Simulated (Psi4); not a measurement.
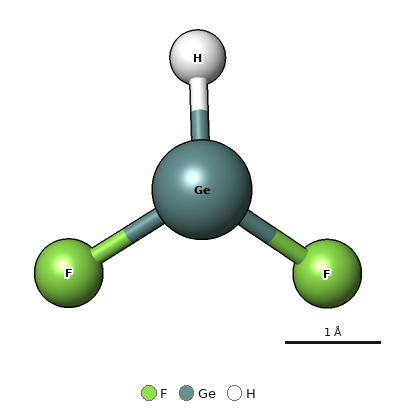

*The input geometry (ball-and-stick view, seen on its broad side). Sticks mark near contacts.*

Bond lengths as drawn: F–Ge 1.73 Å and Ge–H 1.56 Å.

## GeHF₂: single-point calculation

System: GeHF₂, multiplicity 2, SMILES [F][GeH][F].
Method: M06-L/cc-pVTZ, UKS (Psi4 1.11).

The geometry comes from this level: PBE0-D4/def2-TZVP.

Input (calc.py):
```python
import psi4

psi4.set_memory(1600000000)
psi4.set_num_threads(1)
psi4.core.set_output_file('f2geh.out', False)

molecule = psi4.geometry("""
0 2
F     -0.250300    -0.050400     1.551900
Ge     0.499400    -0.086500    -0.009500
F     -0.446800    -1.234800    -0.896800
H      0.253200     1.311400    -0.665800
units angstrom
symmetry c1
""")

options = {'basis': 'cc-pVTZ', 'reference': 'uks', 'puream': True, 'scf_type': 'pk', 'dft_radial_points': 99, 'dft_spherical_points': 590, 'd_convergence': 1e-10, 'e_convergence': 1e-10, 'maxiter': 150}
psi4.set_options(options)

e, wfn = psi4.energy('M06-L', molecule=molecule, return_wfn=True)
print('E =', round(e, 9))
```

Run on 1 thread of AMD EPYC (Zen 3), 16 GiB of memory available, shared host.

Launched with:
```bash
python calc.py
```

What the program printed:
```
=> Loading Basis Set <=

    Name: CC-PVTZ
    Role: ORBITAL
    Keyword: BASIS

         ---------------------------------------------------------
                                   SCF
                              UKS Reference
                        1 Threads,   1525 MiB Core
         ---------------------------------------------------------

  ==> Geometry <==

    Molecular point group: c1
    Full point group: C1

    Geometry (in Angstrom), charge = 0, multiplicity = 2:

       Center              X                  Y                   Z               Mass
    ------------   -----------------  -----------------  -----------------  -----------------
         F           -0.462188060081     0.210738424457     1.453848076324    18.998403162730
         GE           0.287511939919     0.174638424457    -0.107551923676    73.921177761000
         F           -0.658688060081    -0.973661575543    -0.994851923676    18.998403162730
         H            0.041311939919     1.572538424457    -0.763851923676     1.007825032230

  Running in c1 symmetry.

  Rotational constants: A =      0.53067  B =      0.23263  C =      0.16757 [cm^-1]
  Rotational constants: A =  15909.00696  B =   6974.04398  C =   5023.51507 [MHz]
  Nuclear repulsion =  206.082072780868685

  Charge       = 0
  Multiplicity = 2
  Electrons    = 51
  Nalpha       = 26
  Nbeta        = 25

  ==> Algorithm <==

  SCF Algorithm Type is PK.
  DIIS enabled.
  MOM disabled.
  Fractional occupation disabled.
  Guess Type is SAD.
  Energy threshold   = 1.00e-10
  Density threshold  = 1.00e-10
  Integral threshold = 1.00e-12

  ==> Primary Basis <==

  Basis Set: CC-PVTZ
    Blend: CC-PVTZ
    Number of shells: 41
    Number of basis functions: 117
    Number of Cartesian functions: 134
    Spherical Harmonics?: true
    Max angular momentum: 3

  ==> DFT Potential <==

   => LibXC <=

    Version 7.1.2

   => Composite Functional: M06-L <=

    M06-L Meta-GGA XC Functional

    Deriv               =              1
    GGA                 =           TRUE
    Meta                =           TRUE

    Exchange Hybrid     =          FALSE
    MP2 Hybrid          =          FALSE

   => Exchange Functionals <=

    1.0000   XC_MGGA_X_M06_L

   => Correlation Functionals <=

    1.0000   XC_MGGA_C_M06_L

   => LibXC Density Thresholds  <==

    XC_MGGA_C_M06_L:  1.00E-12
    XC_MGGA_X_M06_L:  1.00E-15

   => Molecular Quadrature <=

    Radial Scheme          =       TREUTLER
    Pruning Scheme         =           NONE
    Nuclear Scheme         =       TREUTLER

    Blocking Scheme        =         OCTREE
    BS radius alpha        =              1
    Pruning alpha          =              1
    Radial Points          =             99
    Spherical Points       =            590
    Total Points           =         224853
    Total Blocks           =           1704
    Max Points             =            256
    Max Functions          =            117
    Weights Tolerance      =       1.00E-15

  ==> Integral Setup <==

  Using in-core PK algorithm.
   Calculation information:
      Number of atoms:                   4
      Number of AO shells:              41
      Number of primitives:            179
      Number of atomic orbitals:       134
      Number of basis functions:       117

      Integral cutoff                 1.00e-12
      Number of threads:                 1

  Performing in-core PK
  Using 47658312 doubles for integral storage.
  We computed 354313 shell quartets total.
  Whereas there are 371091 unique shell quartets.

  ==> DiskJK: Disk-Based J/K Matrices <==

    J tasked:                  Yes
    K tasked:                   No
    wK tasked:                  No
    Memory [MiB]:             1029
    Schwarz Cutoff:          1E-12

  Cached 7.2% of DFT collocation blocks in 0.112 [GiB].

  Minimum eigenvalue in the overlap matrix is 3.2430223659E-03.
  Reciprocal condition number of the overlap matrix is 7.8163512983E-04.
    Using symmetric orthogonalization.

  ==> Pre-Iterations <==

  SCF Guess: Superposition of Atomic Densities via on-the-fly atomic UHF (no occupation information).

   -------------------------
    Irrep   Nso     Nmo
   -------------------------
     A        117     117
   -------------------------
    Total     117     117
   -------------------------

  ==> Iterations <==

                        Total Energy        Delta E     RMS |[F,P]|

   @UKS iter SAD: -2273.90060732821848   -2.27390e+03   0.00000e+00
   @UKS iter   1: -2276.29481748087255   -2.39421e+00   1.76203e-02 ADIIS/DIIS
   @UKS iter   2: -2275.01126127839825    1.28356e+00   3.19423e-02 ADIIS/DIIS
   @UKS iter   3: -2277.33013000068513   -2.31887e+00   2.02136e-03 ADIIS/DIIS
   @UKS iter   4: -2277.33403357165434   -3.90357e-03   1.54575e-03 ADIIS/DIIS
   @UKS iter   5: -2277.34392138622115   -9.88781e-03   2.77253e-04 ADIIS/DIIS
   @UKS iter   6: -2277.34430875170347   -3.87365e-04   5.78713e-05 DIIS
   @UKS iter   7: -2277.34433726736961   -2.85157e-05   1.31077e-05 DIIS
   @UKS iter   8: -2277.34433890804803   -1.64068e-06   2.13047e-06 DIIS
   @UKS iter   9: -2277.34433894389804   -3.58500e-08   3.28851e-07 DIIS
   @UKS iter  10: -2277.34433894442736   -5.29326e-10   1.70406e-07 DIIS
   @UKS iter  11: -2277.34433894451058   -8.32188e-11   1.10319e-07 DIIS
   @UKS iter  12: -2277.34433894456743   -5.68434e-11   9.74807e-09 DIIS
   @UKS iter  13: -2277.34433894456652    9.09495e-13   2.32669e-09 DIIS
   @UKS iter  14: -2277.34433894456652    0.00000e+00   4.60756e-10 DIIS
   @UKS iter  15: -2277.34433894456561    9.09495e-13   1.85415e-10 DIIS
   @UKS iter  16: -2277.34433894456697   -1.36424e-12   4.57021e-11 DIIS
  Energy and wave function converged.

  ==> Post-Iterations <==

   Electrons on quadrature grid:
      Nalpha   =   26.0000001722 ; deviation = 1.722e-07
      Nbeta    =   25.0000002308 ; deviation = 2.308e-07
      Ntotal   =   51.0000004030 ; deviation = 4.030e-07

   @Spin Contamination Metric:   2.234797338E-03
   @S^2 Expected:                7.500000000E-01
   @S^2 Observed:                7.522347973E-01
   @S   Expected:                5.000000000E-01
   @S   Observed:                5.000000000E-01

    Orbital Energies [Eh]
    ---------------------

    Alpha Occupied:

       1A   -398.126775     2A    -49.723979     3A    -44.143712
       4A    -44.142854     5A    -44.142332     6A    -24.492081
       7A    -24.492070     8A     -6.270944     9A     -4.393087
      10A     -4.392795    11A     -4.389898    12A     -1.212528
      13A     -1.200734    14A     -1.182591    15A     -1.181874
      16A     -1.180652    17A     -1.138089    18A     -1.113682
      19A     -0.537479    20A     -0.428149    21A     -0.418091
      22A     -0.394455    23A     -0.371425    24A     -0.361510
      25A     -0.359622    26A     -0.230887

    Alpha Virtual:

      27A     -0.013969    28A     -0.001297    29A      0.050856
      30A      0.154435    31A      0.176434    32A      0.215303
      33A      0.224098    34A      0.241720    35A      0.248795
      36A      0.302802    37A      0.319296    38A      0.383556
      39A      0.459867    40A      0.697161    41A      0.707097
      42A      0.718638    43A      0.750991    44A      0.823750
      45A      0.859492    46A      0.876781    47A      0.890447
      48A      0.959264    49A      0.983902    50A      1.006220
      51A      1.084546    52A      1.091061    53A      1.103828
      54A      1.142809    55A      1.151642    56A      1.186681
      57A      1.197885    58A      1.264589    59A      1.293904
      60A      1.368130    61A      1.419558    62A      1.479411
      63A      1.533604    64A      1.772864    65A      1.910824
      66A      1.985821    67A      2.028445    68A      2.035005
      69A      2.081685    70A      2.230199    71A      2.392561
      72A      2.397874    73A      2.413945    74A      2.494313
      75A      2.798951    76A      2.909395    77A      3.289419
      78A      3.361845    79A      3.404182    80A      3.685840
      81A      3.704767    82A      3.992524    83A      4.031043
      84A      4.038676    85A      4.685551    86A      4.712826
      87A      4.737934    88A      4.740254    89A      4.841994
      90A      5.026116    91A      5.096203    92A      6.997866
      93A      7.004590    94A      7.012089    95A      7.016441
      96A      7.016656    97A      7.019742    98A      7.021285
      99A      7.033444   100A      7.044341   101A      7.048758
     102A      7.054233   103A      7.058677   104A      7.090755
     105A      7.091933   106A      8.389245   107A      8.401949
     108A      8.420539   109A      8.446622   110A      8.632142
     111A      8.636609   112A      8.660446   113A      8.679560
     114A      8.806236   115A      8.816590   116A     11.112671
     117A     11.270492

    Beta Occupied:

       1A   -398.125599     2A    -49.723701     3A    -44.142395
       4A    -44.142248     5A    -44.141510     6A    -24.488995
       7A    -24.488984     8A     -6.269616     9A     -4.391715
      10A     -4.390406    11A     -4.388547    12A     -1.209185
      13A     -1.196748    14A     -1.179180    15A     -1.178883
      16A     -1.177760    17A     -1.131324    18A     -1.107389
      19A     -0.522929    20A     -0.420001    21A     -0.405496
      22A     -0.384373    23A     -0.362998    24A     -0.357682
      25A     -0.348049

    Beta Virtual:

      26A     -0.182610    27A     -0.006859    28A      0.005203
      29A      0.059990    30A      0.152693    31A      0.168062
      32A      0.217026    33A      0.224088    34A      0.251159
      35A      0.260624    36A      0.308587    37A      0.325327
      38A      0.378877    39A      0.464761    40A      0.710004
      41A      0.720921    42A      0.729802    43A      0.755777
      44A      0.827571    45A      0.862663    46A      0.883049
      47A      0.898982    48A      0.968743    49A      1.007082
      50A      1.013821    51A      1.096006    52A      1.106948
      53A      1.114662    54A      1.155444    55A      1.167130
      56A      1.201836    57A      1.219173    58A      1.278319
      59A      1.304057    60A      1.374390    61A      1.429319
      62A      1.490843    63A      1.544953    64A      1.779172
      65A      1.912756    66A      1.990036    67A      2.033181
      68A      2.038720    69A      2.087410    70A      2.232735
      71A      2.399194    72A      2.406043    73A      2.423362
      74A      2.498000    75A      2.808900    76A      2.914784
      77A      3.300987    78A      3.420872    79A      3.460405
      80A      3.655682    81A      3.674488    82A      4.051072
      83A      4.088705    84A      4.098650    85A      4.701570
      86A      4.724866    87A      4.743189    88A      4.744017
      89A      4.853732    90A      5.034166    91A      5.103182
      92A      7.007025    93A      7.011470    94A      7.021555
      95A      7.024433    96A      7.024648    97A      7.026815
      98A      7.027620    99A      7.043928   100A      7.052390
     101A      7.059591   102A      7.066589   103A      7.069904
     104A      7.098404   105A      7.101382   106A      8.400339
     107A      8.411993   108A      8.430923   109A      8.457639
     110A      8.644110   111A      8.649688   112A      8.673871
     113A      8.689667   114A      8.819275   115A      8.828715
     116A     11.118389   117A     11.276823

    Final Occupation by Irrep:
              A
    DOCC [    25 ]
    SOCC [     1 ]
    NA   [    26 ]
    NB   [    25 ]

  @UKS Final Energy: -2277.34433894456697

   => Energetics <=

    Nuclear Repulsion Energy =            206.0820727808686854
    One-Electron Energy =               -3585.2349696768433205
    Two-Electron Energy =                1202.1872809907699775
    DFT Exchange-Correlation Energy =    -100.3787230393624412
    Empirical Dispersion Energy =           0.0000000000000000
    VV10 Nonlocal Energy =                  0.0000000000000000
    Total Energy =                      -2277.3443389445669709

  UHF NO Occupations:
  HONO-2 :   24  A 1.9998402
  HONO-1 :   25  A 1.9991905
  HONO-0 :   26  A 1.0000000
  LUNO+0 :   27  A 0.0008095
  LUNO+1 :   28  A 0.0001598
  LUNO+2 :   29  A 0.0000445
  LUNO+3 :   30  A 0.0000326

Computation Completed

Properties will be evaluated at   0.000000,   0.000000,   0.000000 [a0]

Properties computed using the SCF density matrix

 Multipole Moments:

 ------------------------------------------------------------------------------------
     Multipole            Electronic (a.u.)      Nuclear  (a.u.)        Total (a.u.)
 ------------------------------------------------------------------------------------

 L = 1.  Multiply by 2.5417464519 to convert [e a0] to [Debye]
 Dipole X            :          2.2773559           -1.5990694            0.6782865
 Dipole Y            :         -0.0359536            0.5568260            0.5208724
 Dipole Z            :         -0.1655914           -0.1408755           -0.3064669
 Magnitude           :                                                    0.9084617

 ------------------------------------------------------------------------------------

	total time  =         95 seconds =       1.58 minutes
```

Standard output:
```
E = -2277.344338945
```

Summary:

| quantity | value |
| --- | --- |
| outcome | converged |
| total energy | −2277.344339 hartree |
| basis functions | 117 |
| ⟨S²⟩ | 0.752 |
| dipole moment | 2.31 D |
| wall time | 96 s |
| peak memory | 1.5 GiB |
